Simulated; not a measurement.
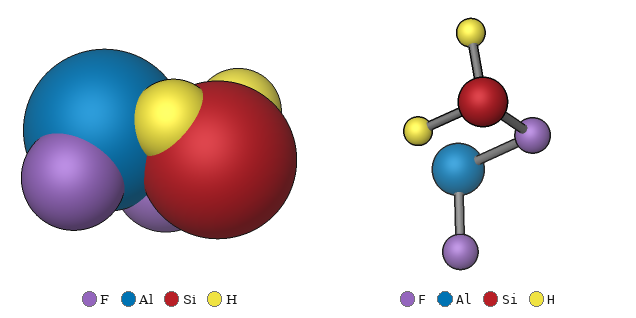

(Drawn from a calculation with the program.)

Two views of one molecule.

Charge −1, singlet.

> Which formula does it have?

AlF2H2Si(-), 6 atoms: 1 aluminium, 2 fluorine, 2 hydrogen and 1 silicon.

> How many bonds of each kind are drawn?

2 Al–F, 2 Si–H, 1 F–Si. Sticks follow a distance rule.

> Give the symmetry (Schoenflies symbol).

C1.

The run behind this (6 atoms in its input) took 63 s (wall time) on 2 threads of Arm Neoverse V1. The host was shared, so the time is rough. The program was a development build.
